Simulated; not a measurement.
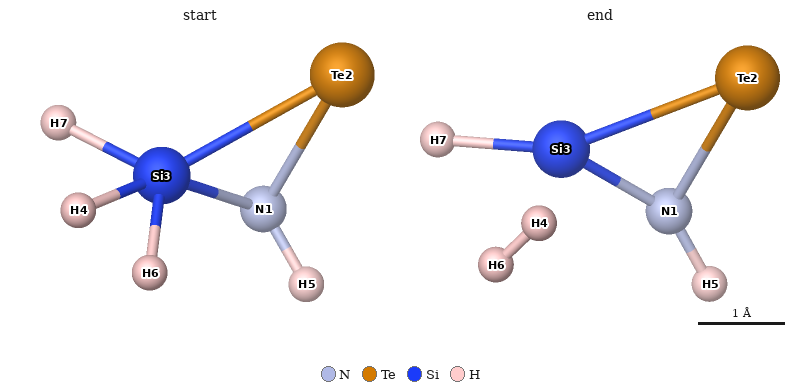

The structure of SiNH4Te (charge +1) before (left) and after (right) a relaxation, at one scale.

Style: ball-and-stick. Shown at a tilt.

Method: RKS PBE-D4/def2-SVP.

The input:
```yaml
crystal:
  periodic: [false, false, false]
  atoms:
    - {symbol: N, position_ang: [-0.680699, 0.073705, -0.547705]}
    - {symbol: Te, position_ang: [-1.049803, -1.500764, 0.922158]}
    - {symbol: Si, position_ang: [0.798711, 0.020321, 0.525685]}
    - {symbol: H, position_ang: [1.850452, 0.677574, 1.217247]}
    - {symbol: H, position_ang: [-1.324059, 0.857980, -0.482458]}
    - {symbol: H, position_ang: [0.906261, 1.254112, 1.319873]}
    - {symbol: H, position_ang: [1.971321, -0.443789, -0.232070]}
basis:
  gaussian: {orbitals: def2-SVP}
total_charge: 1
hamiltonian: {xc: pbe, dispersion: d4}
relax: {f_tol: 0.03, max_steps: 250}
```

Run as
```bash
dft run in.yaml --threads 2 --pin off --events-out ev --progress --plain --max-ram 4352MiB
```

Summarise the run.

Answer. The atom that moves furthest after the best rigid fit is H4 (0.87 Å). By element the largest moves are H 0.87 Å, Si 0.56 Å, Te 0.28 Å, N 0.11 Å. Near-neighbour distances that change, for instance: Si3–H6 1.471 → 2.185 Å, Si3–H4 1.420 → 2.103 Å, H4–H6 1.111 → 0.790 Å, N1–Si3 1.829 → 1.650 Å. New bonds form: H4–H6 (1.11 → 0.79 Å). Bonds break: Si3–H4 (1.42 → 2.10 Å), Si3–H6 (1.47 → 2.18 Å). Bond angles that change, for instance: Te2–Si3–H7 119.6° → 155.4°, Si3–N1–H5 119.8° → 149.8°, N1–Si3–H7 110.6° → 131.9°. Among other motions, torsion angles change about Te2–Si3 by about 40°, N1–Te2 by about 35°. The energy falls by 56.1 kcal/mol in 17 accepted moves (18 points after the start). The largest force component goes from 4.3 to 0.011 eV/Å. The line search rejected the trial step at point 13 of the run, counted from 0. The run took 21 s on 2 threads of Arm Neoverse V2 (shared host).
